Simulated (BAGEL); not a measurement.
# B3LYP/6-31G(d) (density fitting with qzvpp-jkfit, spherical functions) run of CH4FGaO (SMILES C[O][GaH][F])

What is the energy change on altering one bond length of CH4FGaO at B3LYP/6-31G* (density fitting with qzvpp-jkfit, spherical functions)? 

The results are computed with BAGEL 1.2.2.

2 further runs of the same task are left out: 1 that didn't finish, 1 set aside as unsound or not needed.

**1. The molecule**

CH4FGaO has 8 atoms, charge 0, and is taken as a singlet. As SMILES, `C[O][GaH][F]`. The shape comes from GFN2-xTB, which is rough for such elements, and wasn't checked as a minimum. This is one conformer, not always the lowest.

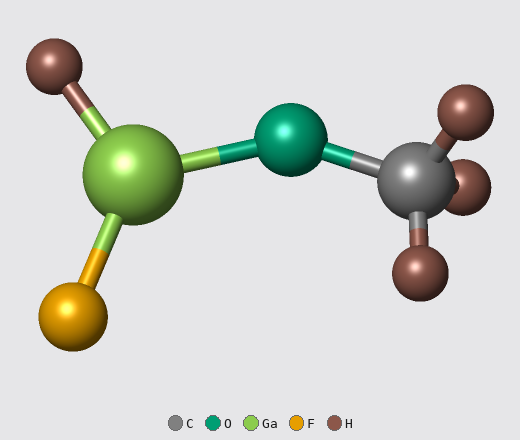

The structure, seen from a chosen angle (carbon grey, oxygen teal, gallium green, fluorine amber, hydrogen brown).

**2. The energy at B3LYP/6-31G(d) (density fitting with qzvpp-jkfit, spherical functions)**

calc.json

```json
{ "bagel": [

{
  "title": "molecule",
  "basis": "6-31gs.json",
  "df_basis": "qzvpp-jkfit",
  "angstrom": true,
  "geometry": [
    { "atom": "C", "xyz": [    0.436300,    1.274010,    0.043120 ] },
    { "atom": "O", "xyz": [    0.179900,   -0.061870,    0.440100 ] },
    { "atom": "Ga", "xyz": [   -0.507920,   -1.583530,    0.023000 ] },
    { "atom": "F", "xyz": [   -1.318860,   -1.930610,   -1.485440 ] },
    { "atom": "H", "xyz": [    1.510130,    1.460760,    0.121260 ] },
    { "atom": "H", "xyz": [    0.116490,    1.461310,   -0.985240 ] },
    { "atom": "H", "xyz": [   -0.100060,    1.951840,    0.711520 ] },
    { "atom": "H", "xyz": [   -0.315970,   -2.571910,    1.131680 ] }
  ]
},
{
  "title": "ks",
  "xc_func": "b3lyp"
},
{
  "title": "print",
  "file": "orbitals.molden",
  "orbitals": true
}

]}
```

The basis set 6-31G* is read from a file made from the Basis Set Exchange's data (not shown).

Launch:

```
$ BAGEL_NUM_THREADS=1 BAGEL calc.json > calc.out
```

What it wrote:

```text
* using 1 threads per process

  ===============================================================
  ===============================================================

  *** Geometry ***

  { "atom" : "C", "xyz" : [      0.824488,      2.407530,      0.081485 ] },
  { "atom" : "O", "xyz" : [      0.339962,     -0.116917,      0.831668 ] },
  { "atom" : "Ga", "xyz" : [     -0.959830,     -2.992438,      0.043464 ] },
  { "atom" : "F", "xyz" : [     -2.492284,     -3.648324,     -2.807075 ] },
  { "atom" : "H", "xyz" : [      2.853732,      2.760436,      0.229148 ] },
  { "atom" : "H", "xyz" : [      0.220134,      2.761476,     -1.861834 ] },
  { "atom" : "H", "xyz" : [     -0.189086,      3.688443,      1.344578 ] },
  { "atom" : "H", "xyz" : [     -0.597097,     -4.860206,      2.138565 ] },

  Number of auxiliary basis functions:      567

  Since a DF basis is specified, we compute 2- and 3-index integrals:
    o Being stored without compression. Storage requirement is 0.031 GB

  Number of basis functions:       82
  Number of electrons      :       58

    * METHOD: MOLECULE                             0.36

  *** Kohn-Sham DFT ***

    * Removing 13392 points whose weight is below 1.00e-10
    * Grid points: 105856

  === Nuclear Repulsion ===
   279.4440767663

       - DIIS with orbital gradients will be used.

  === KS iteration (b3lyp / 6-31gs.json) ===
      0      -2061.07353247          0.13035289           0.46
      1      -1728.39202336          0.28397592           0.45
      2      -2001.17556003          0.11876307           0.45
      3      -1817.42865238          0.26230189           0.44
      4      -2005.95463678          0.21384287           0.45
      5      -2031.70481908          0.20605314           0.45
      6      -2025.62937355          0.21122510           0.45
      7      -1997.73174372          0.21368032           0.45
      8      -2000.18218632          0.14269089           0.45
      9      -2019.43697004          0.20837171           0.45
     10      -2022.07128072          0.20506760           0.45
     11      -2020.54443543          0.20402042           0.45
     12      -2023.01800719          0.20562136           0.44
     13      -2023.73439104          0.21310381           0.44
     14      -2001.12283829          0.15399187           0.45
     15      -2044.42172709          0.31671978           0.45
     16      -2032.82984715          0.27606450           0.45
     17      -2024.78126296          0.21343656           0.45
     18      -2017.87732507          0.21199269           0.44
     19      -2022.38535532          0.20612496           0.45
     20      -2000.50528758          0.15477632           0.45
     21      -2029.68995486          0.26205427           0.45
     22      -2025.62680759          0.22479158           0.45
     23      -2032.41131883          0.28547110           0.45
     24      -2038.32863480          0.30655335           0.45
     25      -2022.95774000          0.21085012           0.46
     26      -2000.49283398          0.15463910           0.46
     27      -2024.00660694          0.21509789           0.45
     28      -2023.47952219          0.21681538           0.45
     29      -2047.02749408          0.31909204           0.45
     30      -2047.23669614          0.31842001           0.45
     31      -2010.85295721          0.22495789           0.45
     32      -2000.48057610          0.15405891           0.45
     33      -2029.75552241          0.24661645           0.45
     34      -2019.18340231          0.21281135           0.45
     35      -2031.45226006          0.25783784           0.45
     36      -2032.90125236          0.27201781           0.44
     37      -2022.79788871          0.22393255           0.44
     38      -2000.88619528          0.15384157           0.44
     39      -2025.01694398          0.21814575           0.44
     40      -2005.25341194          0.21858656           0.45
     41      -2031.36536159          0.24596240           0.45
     42      -2030.83715065          0.24259209           0.44
     43      -2030.85693992          0.24290665           0.45
     44      -2000.41120598          0.15327806           0.45
     45      -2026.75383847          0.22001169           0.45
     46      -2003.66376317          0.21936657           0.45
     47      -2030.34230815          0.24852067           0.45
     48      -2093.13825984          0.23197091           0.45
     49      -2067.28153043          0.20543624           0.46
     50      -2052.14791110          0.15162543           0.45
     51      -2133.17106029          0.09820792           0.45
     52      -2074.61601582          0.18509631           0.44
     53      -2139.32727787          0.04728647           0.45
     54      -2139.90005705          0.02977002           0.44
     55      -2139.95785200          0.02284840           0.45
     56      -2140.21185128          0.00712389           0.45
     57      -2140.22906338          0.00281311           0.46
     58      -2140.23202096          0.00112744           0.45
     59      -2140.23259640          0.00013264           0.45
     60      -2140.23260505          0.00001692           0.45
     61      -2140.23260510          0.00001512           0.45
     62      -2140.23260517          0.00000637           0.45
     63      -2140.23260518          0.00000268           0.45
     64      -2140.23260518          0.00000039           0.45
     65      -2140.23260518          0.00000054           0.45
     66      -2140.23260518          0.00000006           0.44
     67      -2140.23260518          0.00000001           0.45
    * SCF iteration converged.

    * Permanent dipole moment:
           (   -0.271564,    -0.418109,    -0.286113) a.u.

    * METHOD: KS                                  30.95

    * METHOD: PRINT                                0.01

  ===============================================================
```

Wall time 32 s (1 thread of Arm Neoverse V2, shared host); peak memory 0.46 GiB.

**3. The distorted shape, same level**

input.json

```json
{ "bagel": [

{
  "title": "molecule",
  "basis": "6-31gs.json",
  "df_basis": "qzvpp-jkfit",
  "angstrom": true,
  "geometry": [
    { "atom": "C", "xyz": [       0.532231,       1.217827,       0.351591 ] },
    { "atom": "O", "xyz": [       0.275831,      -0.118053,       0.748571 ] },
    { "atom": "Ga", "xyz": [      -0.411989,      -1.639713,       0.331471 ] },
    { "atom": "F", "xyz": [      -1.222929,      -1.986793,      -1.176969 ] },
    { "atom": "H", "xyz": [       1.606061,       1.404577,       0.429731 ] },
    { "atom": "H", "xyz": [       0.116490,       1.461310,      -0.985240 ] },
    { "atom": "H", "xyz": [      -0.004129,       1.895657,       1.019991 ] },
    { "atom": "H", "xyz": [      -0.220039,      -2.628093,       1.440151 ] }
  ]
},

{
  "title": "ks",
  "xc_func": "b3lyp"
},

{
  "title": "print",
  "file": "orbitals.molden",
  "orbitals": true
}

]}
```

The basis set 6-31G* is read from a file made from the Basis Set Exchange's data (not shown).

Launch:

```
$ BAGEL_NUM_THREADS=1 BAGEL input.json > input.out
```

What it wrote:

```text
* using 1 threads per process

  ===============================================================
  ===============================================================

  *** Geometry ***

  { "atom" : "C", "xyz" : [      1.005771,      2.301359,      0.664411 ] },
  { "atom" : "O", "xyz" : [      0.521245,     -0.223088,      1.414594 ] },
  { "atom" : "Ga", "xyz" : [     -0.778546,     -3.098608,      0.626389 ] },
  { "atom" : "F", "xyz" : [     -2.311001,     -3.754495,     -2.224149 ] },
  { "atom" : "H", "xyz" : [      3.035015,      2.654266,      0.812074 ] },
  { "atom" : "H", "xyz" : [      0.220134,      2.761476,     -1.861834 ] },
  { "atom" : "H", "xyz" : [     -0.007803,      3.582273,      1.927504 ] },
  { "atom" : "H", "xyz" : [     -0.415813,     -4.966376,      2.721491 ] },

  Number of auxiliary basis functions:      567

  Since a DF basis is specified, we compute 2- and 3-index integrals:
    o Being stored without compression. Storage requirement is 0.031 GB

  Number of basis functions:       82
  Number of electrons      :       58

    * METHOD: MOLECULE                             0.36

  *** Kohn-Sham DFT ***

    * Removing 12998 points whose weight is below 1.00e-10
    * Grid points: 106250

  === Nuclear Repulsion ===
   278.2564600907

       - DIIS with orbital gradients will be used.

  === KS iteration (b3lyp / 6-31gs.json) ===
      0      -2061.54319912          0.13000807           0.47
      1      -1731.75256678          0.28863835           0.45
      2      -2002.01059137          0.11869585           0.44
      3      -1817.10394243          0.26809231           0.45
      4      -2004.12624279          0.21544350           0.45
      5      -2027.12679224          0.21177027           0.45
      6      -2026.97487621          0.21502273           0.44
      7      -1998.97396775          0.21411067           0.45
      8      -2000.39358820          0.14365042           0.45
      9      -2020.92515785          0.20748374           0.45
     10      -2023.31802638          0.21447916           0.45
     11      -2023.82573542          0.20467305           0.45
     12      -2024.27718808          0.20653349           0.45
     13      -2015.52988421          0.21685952           0.45
     14      -2001.89829204          0.15402178           0.45
     15      -2092.84988800          0.24551718           0.44
     16      -2069.00407366          0.24356121           0.45
     17      -2087.32255584          0.27593426           0.45
     18      -2040.16038133          0.29361302           0.45
     19      -1975.17776053          0.22884767           0.45
     20      -2052.98969111          0.16005653           0.45
     21      -2129.38336222          0.14072288           0.45
     22      -2118.96847883          0.25277149           0.45
     23      -2139.09288837          0.04898038           0.45
     24      -2139.17274844          0.04813043           0.45
     25      -2140.05662045          0.01723768           0.45
     26      -2140.08437278          0.01692315           0.45
     27      -2140.19768980          0.00078025           0.45
     28      -2140.19796887          0.00037083           0.46
     29      -2140.19803071          0.00017334           0.45
     30      -2140.19804342          0.00001639           0.45
     31      -2140.19804350          0.00000859           0.45
     32      -2140.19804353          0.00000344           0.45
     33      -2140.19804353          0.00000247           0.46
     34      -2140.19804353          0.00000049           0.45
     35      -2140.19804353          0.00000008           0.45
     36      -2140.19804353          0.00000006           0.45
     37      -2140.19804353          0.00000001           0.45
     38      -2140.19804353          0.00000000           0.45
    * SCF iteration converged.

    * Permanent dipole moment:
           (   -0.291201,    -0.302952,    -0.439526) a.u.

    * METHOD: KS                                  17.99

    * METHOD: PRINT                                0.01

  ===============================================================
```

Wall time 19 s (1 thread of Arm Neoverse V2, shared host); peak memory 0.46 GiB.

**4. Results**

Level: B3LYP/6-31G* (density fitting with qzvpp-jkfit, spherical functions).

```
                                                         quantity           value
                                        first shape: total energy  -2140.23261 Eh
                                       first shape: dipole moment          1.46 D
                                         first shape: HOMO energy        -7.87 eV
                                         first shape: LUMO energy        -0.85 eV
                                       first shape: HOMO–LUMO gap         7.03 eV
                                    distorted shape: total energy  -2140.19804 Eh
                                   distorted shape: dipole moment          1.55 D
                                     distorted shape: HOMO energy        -7.75 eV
                                     distorted shape: LUMO energy        -0.92 eV
                                   distorted shape: HOMO–LUMO gap         6.83 eV
energy change with the C1–H6 bond stretched from 1.093 to 1.421 Å        0.940 eV
```

With the C1–H6 bond stretched from 1.093 to 1.421 Å the energy rises by 0.94 eV (21.7 kcal/mol). The first shape isn't relaxed at this level, so the change isn't measured from a minimum.
